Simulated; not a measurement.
**Ga2S3 (alpha (ferroelectric) quintuple layer): converging the G0W0 gap**

Wanted: a G0W0 gap for Ga2S3 (alpha (ferroelectric) quintuple layer) that is converged in bands and cutoff, or an estimate of the limit.

Method: G0W0 on PBE, plane waves, PAW; PAW set soft_1.

### Step 1. The starting structure

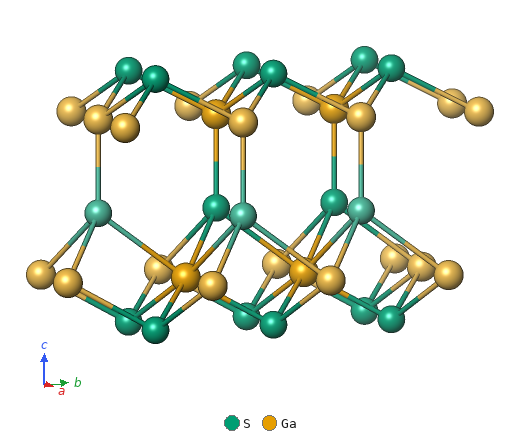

Start, viewed from the side, with the c axis up; sulfur teal, gallium orange. 1×2×1 cells are drawn. Some periodic images of atoms are drawn too.

The cell holds 5 atoms: 3 S and 2 Ga. Cell: a = 3.646 Å, b = 3.646 Å, c = 35.100 Å, α = 90.0°, β = 90.0°, γ = 120.0°. Vacuum lies along c.

The structure was relaxed with PBE. The runs that relaxed it are not among those shown. The Coulomb interaction is cut off across the vacuum.

### Step 2. 79 empty bands, screening to 19.5 eV

G0W0 replaces the xc potential by the self-energy, built once from these orbitals. Only a window of levels is corrected, while the sums run over the empty bands that the input names. This step takes PAW set soft_1 files.

The input, input.yaml:

```yaml
crystal:
  lattice:
    - [3.6458057, 0.0, 0.0]
    - [-1.82290285, 3.1573603534, 0.0]
    - [0.0, 0.0, 35.1]
  atoms:
    - { symbol: S, position: [0.0, 0.0, 0.5847783428] }
    - { symbol: Ga, position: [0.3333333333, 0.6666666667, 0.5548184617] }
    - { symbol: S, position: [0.3333333333, 0.6666666667, 0.4916661319] }
    - { symbol: Ga, position: [0.6666666667, 0.3333333333, 0.4476090537] }
    - { symbol: S, position: [0.0, 0.0, 0.4152216572] }
  periodic: [true, true, false]
kpoints:
  mp_grid: { grid: [6, 6, 1] }
hamiltonian:
  xc: pbe
  pseudopotentials: { kind: paw, paw: { folder: soft_1 } }
scf:
  occupations: { method: fixed }
gw:
  n_empty_bands: 79
  ecut_chi: 19.5
  qp_bands: [v2, c2]
  qp_kpoints: band_edges
  screening: { model: contour_deformation }
```

Launch:

```
> dft run input.yaml --threads 4 --pin off --max-ram 17510MiB --backend cpu --events-out ev --progress --plain --runs-dir out
```

Numbers of over 12 decimals in the logs are rounded to 6 here.

The log of the run:

```text
Engine: dft, aarch64-unknown-linux-gnu
Pseudopotentials: kind: paw
Pseudopotential: S, paw, valence charge 6, recommended cutoff 420 eV (normal), soft_1/S.paw
Pseudopotential: Ga, paw, valence charge 13, recommended cutoff 420 eV (normal), soft_1/Ga.paw
Functional definition: PBE
  parameter kappa = 0.804
  parameter beta = 0.066725
  exchange = pbe_x(kappa = kappa, mu = beta*pi^2/3)
  correlation = pbe_c(beta = beta)
Crystal: 5 atoms, lattice volume = 404.040 Å³
Basis set: ecut = 420 eV, 7797 PW (Γ)
Bands: 27, of which v1, the nominal top of the filled ones, is band 22 counted from 1 (21 counted from 0)
Symmetry: 6 space group operations
Space group: P3m1 (ITA 156), of the structure as read, at distance tolerance 7.4e-5 Å
k-points: 7 of 36 (time reversal used)
Non-local potential: S, projectors of the file, l = 0: 2, l = 1: 2, l = 2: 1
Non-local potential: Ga, projectors of the file, l = 0: 2, l = 1: 2, l = 2: 3, l = 3: 1
PAW form: soft (Blöchl's): semilocal exchange-correlation on the pseudo side does not see the compensation charge
PAW one-centre angular grid: S, 110 points (default); XC on 64 Gauss nodes
PAW one-centre angular grid: Ga, 590 points (default); XC on 64 Gauss nodes
Initial density: superposition of atomic densities (neutral atoms: chi_scale 0, normalization atom)
Initial wavefunctions: pseudopotential atomic-orbital guess
Functional: x = pbe(κ = 0.804, μ = 0.219515), c = pbe(β = 0.066725)
SCF iter   1: F=—  HF=-10276.096191 eV  |F-HF|=—  |Δ(HF+E_count)|=         —  Δρ=2.50e-2  dr2=3.43e0  ethr=3.10e-3  ⟨swp⟩=7.6  Hψ=1009  notcnv=0  defer=21
preconditioner: auto → Resta (q_TF=auto, 1.885 Å⁻¹)  ε∞=1.8  [insulator: Δε(μ)=2.481 eV  Ē_g=13.329 eV  n_scr=20 (ndim 8)  ℏωp=12.3 eV  f_vac=0.721  ε∞_Penn≈1.8  vacuum switching on, ρ_ref=1.3e-2 e/Å³]
SCF iter   2: F=—  HF=-10275.430342 eV  |F-HF|=—  |Δ(HF+E_count)|=   6.66e-1  Δρ=1.27e-2  dr2=2.26e0  ethr=3.10e-3  ⟨swp⟩=5.6  Hψ=578  notcnv=0  defer=20
SCF iter   3: F=—  HF=-10275.455482 eV  |F-HF|=—  |Δ(HF+E_count)|=   2.51e-2  Δρ=9.47e-3  dr2=2.07e0  ethr=3.10e-3  ⟨swp⟩=4.4  Hψ=355  notcnv=0  defer=21
SCF iter   4: F=—  HF=-10275.232976 eV  |F-HF|=—  |Δ(HF+E_count)|=   2.23e-1  Δρ=4.35e-3  dr2=6.34e-2  ethr=3.10e-3  ⟨swp⟩=3.7  Hψ=291  notcnv=0  defer=21
SCF iter   5: F=—  HF=-10275.244063 eV  |F-HF|=—  |Δ(HF+E_count)|=   1.11e-2  Δρ=1.14e-3  dr2=1.81e-2  ethr=1.44e-4  ⟨swp⟩=4.7  Hψ=442  notcnv=0  defer=21
SCF iter   6: F=—  HF=-10275.242558 eV  |F-HF|=—  |Δ(HF+E_count)|=   1.50e-3  Δρ=5.92e-4  dr2=2.90e-3  ethr=4.11e-5  ⟨swp⟩=4.3  Hψ=426  notcnv=0  defer=21
SCF iter   7: F=—  HF=-10275.242036 eV  |F-HF|=—  |Δ(HF+E_count)|=   5.23e-4  Δρ=1.72e-4  dr2=3.45e-4  ethr=6.58e-6  ⟨swp⟩=3.7  Hψ=389  notcnv=0  defer=21
SCF iter   8: F=—  HF=-10275.242004 eV  |F-HF|=—  |Δ(HF+E_count)|=   3.17e-5  Δρ=7.51e-5  dr2=5.43e-5  ethr=7.85e-7  ⟨swp⟩=2.4  Hψ=376  notcnv=0  defer=21
SCF iter   9: F=—  HF=-10275.242008 eV  |F-HF|=—  |Δ(HF+E_count)|=   3.66e-6  Δρ=2.75e-5  dr2=5.09e-6  ethr=1.23e-7  ⟨swp⟩=2.9  Hψ=365  notcnv=0  defer=21
SCF iter  10: F=—  HF=-10275.242010 eV  |F-HF|=—  |Δ(HF+E_count)|=   2.29e-6  Δρ=7.87e-6  dr2=5.71e-7  ethr=1.16e-8  ⟨swp⟩=3.4  Hψ=439  notcnv=0  defer=21
SCF iter  11: F=-10275.242010 eV  HF=-10275.242010 eV  |F-HF|=1.47e-8  |Δ(HF+E_count)|=   3.15e-7  Δρ=2.53e-6  dr2=2.79e-8  ethr=2.27e-10  ⟨swp⟩=18.3  Hψ=1403  notcnv=0
SCF 1 converged in 11 iterations: F = -10275.242010 eV  dr2 = 2.79e-8
  greatest PAW one-centre occupation: 0.996 electrons in one spin orbital (limit 2), on the Ga atom at site 3 (counted from 0), in its partial waves of l = 2
NSCF: frozen V_eff on 7 k-points
G₀W₀ screening: q 1/7
[... further progress lines ...]
SCF converged after 11 iterations
Free energy (F): -10275.242010 eV
Harris-Foulkes:  -10275.242010 eV  (|F-HF|=1.47e-8)
Internal energy: -10275.242010 eV  (E = F + TS)
E sigma→0 (E₀):  -10275.242010 eV
Fermi energy:    -6.120511 eV
--- Per-component energies (eV) ---
  E_band       = -684.340841
  E_kinetic    = 537.955071
  E_local      = -98898.533595  (includes V_loc(G=0)·N_el)
  E_nonlocal   = -78.544516
  E_hartree    = 49482.725255
  E_xc         = -390.831580
  E_vxc        = -356.891692  (∫ρ·V_xc dr)
  E_paw        = -5814.807691  (= ΣΔE_a)
  E_vpaw       = -853.772956  (= ΣTr[D̂ρ^β])
  E_aug_tail   = -0.000422  (compensation charges beyond the density's cutoff)
  E_ewald      = 44886.795469
  E_smearing   = -0.000000  (= −TS)
  E_closure    = -0.000000  (closes the sum)
  Σ components = -10275.242010   (vs F -10275.242010, Δ=0.00e0)
--- Band table (eV; the first three rows and the last of 7) ---
  k-point 0: bands = [... 18 lower, -6.4487, -6.4487, -6.3179, -6.3179, -4.4748, -3.2068, -1.6442 (-1.6443°), -1.1248, ... 1 higher]
  k-point 1: bands = [... 18 lower, -7.2609, -7.1447, -6.8270, -6.1205, -3.5699, -2.7255, -1.8005 (-1.8005°), -0.8298, ... 1 higher]
  k-point 2: bands = [... 18 lower, -7.9892, -7.8761, -6.9383, -6.2623, -3.9869, -3.4188, -2.3135, -0.6631, ... 1 higher]
  k-point 6: bands = [... 18 lower, -8.7532, -8.4567, -7.9701, -6.4650, -3.5366, -2.8323, -1.3624, -0.3733, ... 1 higher]
  ° read free of the cell's end (the report's vacuum.weakly_bound_levels)
--- G₀W₀: contour deformation, 6 samples at zero and on the imaginary axis and 2 off it, 36 q-points, 79 empty bands' worth ---
  eigenvalues of the whole cell's RPA ε∞ on this k-mesh (on a slab, of 1 + 4πα/V) = 1.2081, 2.6408, 2.6408; static W/v taken at q = 0 is 0.547561
  gw.qp_kpoints: band_edges: 6 of 7 stored k-points solved, in 1 pass; an edge of the gap read off the rows below is read off those points alone
    valence top: of the k-points left out ik 4 came nearest to being solved in a further pass, in band 22 (counted from 1, as in the quasiparticle table): it holds the edge there only if its correction is more favourable than any solved in that band by at least 0.504 eV; those differ by 0.125 eV
    conduction bottom: of the k-points left out ik 4 came nearest to being solved in a further pass, in band 23 (counted from 1, as in the quasiparticle table): it holds the edge there only if its correction is more favourable than any solved in that band by at least 1.157 eV; those differ by 0.277 eV
    ik  band        ε_KS         Σx   Σc(E_QP)       V_xc       Z   E_QP_lin       E_QP  E_QP is
     0    21     -6.3179   -18.7194     2.6003   -15.9870  0.7619    -6.4504    -6.4500  root
     0    22     -6.3179   -18.7194     2.6003   -15.9870  0.7619    -6.4504    -6.4500  root
     0    23     -4.4748   -10.2274    -2.7924   -14.3196  0.7944    -3.1369    -3.1750  root
     0    24     -3.2068   -10.3623    -3.0179   -14.7603  0.7913    -1.7760    -1.8266  root
     1    21     -6.8270   -17.7457     2.7340   -14.7759  0.7469    -7.0643    -7.0628  root
     1    22     -6.1205   -18.6816     2.5231   -16.0609  0.7632    -6.2182    -6.2180  root
     1    23     -3.5699   -10.6201    -2.9511   -15.0360  0.7842    -2.0423    -2.1050  root
     1    24     -2.7255    -9.9722    -3.1293   -14.5237  0.7801    -1.2387    -1.3034  root
     2    21     -6.9383   -17.7063     2.7800   -14.6824  0.7385    -7.1840    -7.1822  root
     2    22     -6.2623   -18.6351     2.5660   -15.9284  0.7609    -6.4034    -6.4030  root
     2    23     -3.9869    -9.3981    -2.8169   -13.5017  0.7893    -2.6618    -2.7001  root
     2    24     -3.4188    -9.5156    -3.0672   -13.9384  0.7854    -2.0134    -2.0632  root
     3    21     -6.8996   -17.6843     2.8051   -14.6336  0.7365    -7.1470    -7.1452  root
     3    22     -6.3648   -18.6235     2.5988   -15.8614  0.7593    -6.5287    -6.5281  root
     3    23     -4.2795    -9.5272    -2.7023   -13.4410  0.7902    -3.0365    -3.0681  root
     3    24     -3.9079    -9.4641    -2.9536   -13.7381  0.7896    -2.5452    -2.5875  root
     5    21     -7.3245   -18.0289     2.7125   -15.0783  0.7427    -7.5643    -7.5626  root
     5    22     -6.5548   -17.8572     2.7104   -14.9243  0.7479    -6.7784    -6.7772  root
     5    23     -3.5431    -9.9608    -2.7929   -14.0629  0.7833    -2.1903    -2.2338  root
     5    24     -3.0692   -10.0811    -3.1228   -14.6703  0.7790    -1.5329    -1.6028  root
     6    21     -7.9701   -18.1620     2.7329   -15.1752  0.7369    -8.2262    -8.2241  root
     6    22     -6.4650   -17.9201     2.7543   -14.9534  0.7466    -6.6785    -6.6773  root
     6    23     -3.5366    -8.9272    -2.8891   -13.0043  0.7858    -2.3150    -2.3486  root
     6    24     -2.8323   -10.2003    -3.2363   -14.9613  0.7766    -1.2221    -1.3076  root
```

It took 27 s on 4 threads of Arm Neoverse V2, shared host; peak memory 1 GiB.

In the SCF lines HF is the Harris–Foulkes energy and dr2 the Hartree energy of the density residual, in eV; the loop may stop once dr2 is under the threshold and the program's other checks hold. Hψ counts applications of the Hamiltonian.

Numbers from this step:

```
bands summed                                 : 101
plane waves in the screening matrix          : 103
q-points in the mesh                         : 36
G0W0 gap on the mesh                         : 3.043 eV
k of the valence top                         : 0, 0.1667, 0
k of the conduction bottom                   : 0, 0, 0
starting gap on the mesh                     : 1.646 eV
Z at the valence top                         : 0.7632
Z at the conduction bottom                   : 0.7944
least direct G0W0 gap on the computed points : 3.275 eV
```

The gap on the mesh goes from 1.65 eV to 3.04 eV, a correction of +1.40 eV. Between the two edge states, bare exchange in place of the xc potential would open the gap by 6.71 eV, and correlation takes back 5.32 eV.

### Step 3. 223 empty bands, screening to 39 eV

Bands and screening cutoff are moved together, since each hides the error of the other.

input.yaml, as its differences from that of step 2:

```diff
@@ -20,4 +20,4 @@
 gw:
-  n_empty_bands: 79
-  ecut_chi: 19.5
+  n_empty_bands: 223
+  ecut_chi: 39.0
   qp_bands: [v2, c2]
```

The log of the run:

```text
[...]
Crystal: 5 atoms, lattice volume = 404.040 Å³
Basis set: ecut = 420 eV, 7797 PW (Γ)
Bands: 27, of which v1, the nominal top of the filled ones, is band 22 counted from 1 (21 counted from 0)
Symmetry: 6 space group operations
[...]
k-points: 7 of 36 (time reversal used)
[...]
SCF iter   1: F=—  HF=-10276.096191 eV  |F-HF|=—  |Δ(HF+E_count)|=         —  Δρ=2.50e-2  dr2=3.43e0  ethr=3.10e-3  ⟨swp⟩=7.6  Hψ=1009  notcnv=0  defer=21
[...]
SCF iter  11: F=-10275.242010 eV  HF=-10275.242010 eV  |F-HF|=1.47e-8  |Δ(HF+E_count)|=   3.15e-7  Δρ=2.53e-6  dr2=2.79e-8  ethr=2.27e-10  ⟨swp⟩=18.3  Hψ=1403  notcnv=0
SCF 1 converged in 11 iterations: F = -10275.242010 eV  dr2 = 2.79e-8
[...]
NSCF: frozen V_eff on 7 k-points
G₀W₀ screening: q 1/7
[... further progress lines ...]
SCF converged after 11 iterations
Free energy (F): -10275.242010 eV
[...]
Internal energy: -10275.242010 eV  (E = F + TS)
E sigma→0 (E₀):  -10275.242010 eV
Fermi energy:    -6.120511 eV
[...]
--- Band table (eV; the first three rows and the last of 7) ---
  k-point 0: bands = [... 18 lower, -6.4487, -6.4487, -6.3179, -6.3179, -4.4748, -3.2068, -1.6442 (-1.6443°), -1.1248, ... 1 higher]
  k-point 1: bands = [... 18 lower, -7.2609, -7.1447, -6.8270, -6.1205, -3.5699, -2.7255, -1.8005 (-1.8005°), -0.8298, ... 1 higher]
  k-point 2: bands = [... 18 lower, -7.9892, -7.8761, -6.9383, -6.2623, -3.9869, -3.4188, -2.3135, -0.6631, ... 1 higher]
  k-point 6: bands = [... 18 lower, -8.7532, -8.4567, -7.9701, -6.4650, -3.5366, -2.8323, -1.3624, -0.3733, ... 1 higher]
  ° read free of the cell's end (the report's vacuum.weakly_bound_levels)
[...]
bands read: the sum over 245 bands ends inside a degenerate multiplet in 1 slot, whose members it reads at an even weight; the widest, k=0: bands 245 to 246 (counted from 1) at 1/2 each
[...]
0    21     -6.3179   -18.7194     2.3973   -15.9870  0.7484    -6.6555    -6.6530  root
     0    22     -6.3179   -18.7194     2.3973   -15.9870  0.7484    -6.6555    -6.6530  root
     0    23     -4.4748   -10.2274    -3.0636   -14.3196  0.7841    -3.4258    -3.4462  root
     0    24     -3.2068   -10.3623    -3.3149   -14.7603  0.7810    -2.0969    -2.1236  root
     1    21     -6.8270   -17.7457     2.5571   -14.7759  0.7356    -7.2443    -7.2396  root
     1    22     -6.1205   -18.6816     2.3184   -16.0609  0.7496    -6.4246    -6.4228  root
     1    23     -3.5699   -10.6201    -3.2521   -15.0360  0.7725    -2.3734    -2.4060  root
     1    24     -2.7255    -9.9722    -3.4453   -14.5237  0.7686    -1.5859    -1.6193  root
[...]
6    21     -7.9701   -18.1620     2.5603   -15.1752  0.7272    -8.4029    -8.3967  root
     6    22     -6.4650   -17.9201     2.5664   -14.9534  0.7345    -6.8694    -6.8652  root
     6    23     -3.5366    -8.9272    -3.1664   -13.0043  0.7757    -2.6083    -2.6259  root
     6    24     -2.8323   -10.2003    -3.5323   -14.9613  0.7648    -1.5579    -1.6036  root
```

Run time: 79 s. Hardware: 4 threads; peak memory 2.3 GiB; 5.1 min of CPU time.

This step gave:

```yaml
bands_summed: 245
plane_waves_in_the_screening_matrix: 197
q_points_in_the_mesh: 36
g0w0_gap_on_the_mesh: 2.977 eV
k_of_the_valence_top: 0, 0.1667, 0
k_of_the_conduction_bottom: 0, 0, 0
starting_gap_on_the_mesh: 1.646 eV
z_at_the_valence_top: 0.7496
z_at_the_conduction_bottom: 0.7841
least_direct_g0w0_gap_on_the_computed_points: 3.207 eV
```

Against the run with 6×6×1 mesh, 79 empty bands, screening to 19.5 eV, PAW set soft_1 files, the gap moves by −0.07 eV.

### Step 4. 480 empty bands, screening to 65 eV

input.yaml, as its differences from that of step 3:

```diff
@@ -19,5 +19,6 @@
   occupations: { method: fixed }
+  convergence: { dr2_threshold: 1.0e-10 }
 gw:
-  n_empty_bands: 223
-  ecut_chi: 39.0
+  n_empty_bands: 480
+  ecut_chi: 65.0
   qp_bands: [v2, c2]
```

The log of the run:

```text
[...]
Crystal: 5 atoms, lattice volume = 404.040 Å³
Basis set: ecut = 420 eV, 7797 PW (Γ)
Bands: 27, of which v1, the nominal top of the filled ones, is band 22 counted from 1 (21 counted from 0)
Symmetry: 6 space group operations
[...]
k-points: 7 of 36 (time reversal used)
[...]
1    24     -2.7255    -9.9722    -3.6864   -14.5237  0.7643    -1.8420    -1.8604  root
[...]
6    21     -7.9701   -18.1620     2.3729   -15.1752  0.7232    -8.5979    -8.5840  root
     6    22     -6.4649   -17.9200     2.3550   -14.9534  0.7289    -7.0867    -7.0765  root
     6    23     -3.5365    -8.9273    -3.3718   -13.0043  0.7727    -2.8217    -2.8313  root
     6    24     -2.8323   -10.2003    -3.7727   -14.9613  0.7602    -1.8177    -1.8439  root
[key lines of the parts left out:]
SCF converged after 14 iterations
Free energy (F): -10275.242010 eV
Fermi energy:    -6.120447 eV
```

The job ended after 5.7 min (4 threads; peak memory 5.1 GiB; 22 min of CPU time).

Numbers from this step:

```
bands summed                                 : 502
plane waves in the screening matrix          : 521
G0W0 gap on the mesh                         : 3.015 eV
k of the valence top                         : 0, 0.1667, 0
k of the conduction bottom                   : 0, 0, 0
starting gap on the mesh                     : 1.646 eV
least direct G0W0 gap on the computed points : 3.237 eV
```

Against the run with 6×6×1 mesh, 223 empty bands, screening to 39 eV, PAW set soft_1 files, the gap moves by +0.04 eV.

### Step 5. 883 empty bands, screening to 97.5 eV

input.yaml, as its differences from that of step 4:

```diff
@@ -19,6 +19,5 @@
   occupations: { method: fixed }
-  convergence: { dr2_threshold: 1.0e-10 }
 gw:
-  n_empty_bands: 480
-  ecut_chi: 65.0
+  n_empty_bands: 883
+  ecut_chi: 97.5
   qp_bands: [v2, c2]
```

The log of the run:

```text
[...]
Crystal: 5 atoms, lattice volume = 404.040 Å³
Basis set: ecut = 420 eV, 7797 PW (Γ)
Bands: 27, of which v1, the nominal top of the filled ones, is band 22 counted from 1 (21 counted from 0)
Symmetry: 6 space group operations
[...]
k-points: 7 of 36 (time reversal used)
[...]
1    24     -2.7255    -9.9722    -3.8604   -14.5237  0.7625    -2.0232    -2.0344  root
[...]
6    21     -7.9701   -18.1620     2.2224   -15.1752  0.7206    -8.7574    -8.7346  root
     6    22     -6.4650   -17.9201     2.1869   -14.9534  0.7256    -7.2620    -7.2447  root
     6    23     -3.5366    -8.9272    -3.5117   -13.0043  0.7714    -2.9653    -2.9712  root
     6    24     -2.8323   -10.2003    -3.9496   -14.9613  0.7582    -2.0042    -2.0208  root
[key lines of the parts left out:]
SCF converged after 11 iterations
Free energy (F): -10275.242010 eV
Fermi energy:    -6.120511 eV
```

Run time: 21 min. Hardware: 4 threads; peak memory 12 GiB; 84 min of CPU time.

Numbers from this step:

- bands summed: 905
- plane waves in the screening matrix: 819
- G0W0 gap on the mesh: 3.030 eV
- k of the valence top: 0, 0.1667, 0
- k of the conduction bottom: 0, 0, 0
- starting gap on the mesh: 1.646 eV
- least direct G0W0 gap on the computed points: 3.242 eV

Against the run with 6×6×1 mesh, 480 empty bands, screening to 65 eV, PAW set soft_1 files, the gap moves by +0.014 eV.

[end of part 1 of 2]

[Paths, hosts, dates, memory and timing lines, banners, echoed tables and standing remarks are left out of the program output.]

[Logs are printed without paths, hosts, clocks, repeated set-up lines and the standing remarks that a program may print on its own settings, such as how far it seeks lower states.]

[Runs of the session that timed out or met a known fault of the program may be left out.]

[Cells called generated may have been cut or substituted from an entry of the Crystallography Open Database or the Materials Project.]

[Hosts, paths, dates, database ids (printed as entryN), source tags and the programs' standing remarks are cut or masked in the printed files.]
